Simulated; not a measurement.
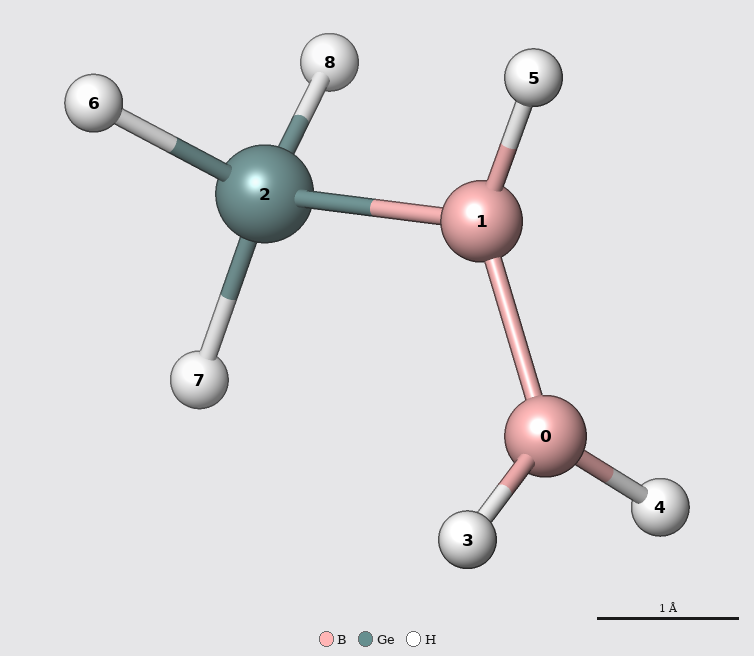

Starting geometry of the run. Atoms are numbered from 0, in the order of the input.

Input file:

```yaml
crystal:
  periodic: [false, false, false]
  atoms:
    - {symbol: B, position_ang: [-0.784091, 0.762999, -1.326254]}
    - {symbol: B, position_ang: [0.262526, 0.907893, -0.119572]}
    - {symbol: Ge, position_ang: [0.465255, -0.864951, 0.953574]}
    - {symbol: H, position_ang: [-0.451152, 0.349812, -2.403430]}
    - {symbol: H, position_ang: [-1.962074, 0.928194, -1.161888]}
    - {symbol: H, position_ang: [0.930918, 1.817081, 0.270220]}
    - {symbol: H, position_ang: [1.937429, -1.314893, 0.900232]}
    - {symbol: H, position_ang: [-0.403779, -2.027696, 0.444330]}
    - {symbol: H, position_ang: [0.093568, -0.604738, 2.425489]}
basis:
  gaussian: {orbitals: def2-SVP}
hamiltonian: {xc: {name: PBE}, dispersion: d3bjatm}
md: {timestep: 2 fs, n_steps: 50, ensemble: nve, temperature: 300, initial_velocities: maxwell_boltzmann, seed: 966}
```

Command:

```sh
dft run in.yaml --threads 2 --pin off --events-out ev --progress --plain --max-ram 4352MiB
```

What the program printed (its end):

```
mean field -57946.67837461 eV, -2129.5011525975 hartree, gradient 9.1e-6 eV, S^2 0.000000; 1 other end points of the search recorded, 0 dependent functions left out
the calculation of the forces begins
reference -57946.67841306 eV, -2129.5011540106 hartree; 24, 24 occupied and 66, 66 virtual orbitals, 1007 factors
md step    50: t =   100.00 fs  T =    47.1 K  F+E_penalty+E_count = -57946.82337465 eV  E_kin = 0.042602 eV  conserved = -57946.78077299 eV  (27 SCF iters, 3 dispersion substeps)
Total energy: -57946.82341311 eV, -2129.5064826641 hartree
Atom 0 at    -0.849480     0.804698    -1.361248 Å, force     0.162890     0.609693    -0.075692 eV/Å
Atom 1 at     0.279834     0.899939    -0.189039 Å, force    -0.777744    -0.866249    -0.002447 eV/Å
Atom 2 at     0.474497    -0.876461     0.971651 Å, force    -0.504301    -0.225129    -1.379148 eV/Å
Atom 3 at    -0.393861     0.479871    -2.506604 Å, force    -0.817848     0.101525     0.772458 eV/Å
Atom 4 at    -2.051012     1.144927    -1.062887 Å, force     0.989789    -0.583536    -0.599451 eV/Å
Atom 5 at     0.957400     1.784485     0.212829 Å, force     0.486328     0.600380     0.152126 eV/Å
Atom 6 at     1.996228    -1.173343     1.105262 Å, force    -0.129528    -0.186529     0.093555 eV/Å
Atom 7 at    -0.341087    -2.080907     0.222934 Å, force     0.665682     0.641728     0.713018 eV/Å
Atom 8 at    -0.173055    -0.539843     2.321141 Å, force    -0.075268    -0.091883     0.325581 eV/Å
Dipole moment:     0.080801     0.014820     0.086173 e Å
```

Self-consistency was reached.

Time and hardware: the calculation behind this (9 atoms in its input) took 46 s on 2 threads of AMD EPYC 7B13. The host was shared with other jobs. The program was a development build.
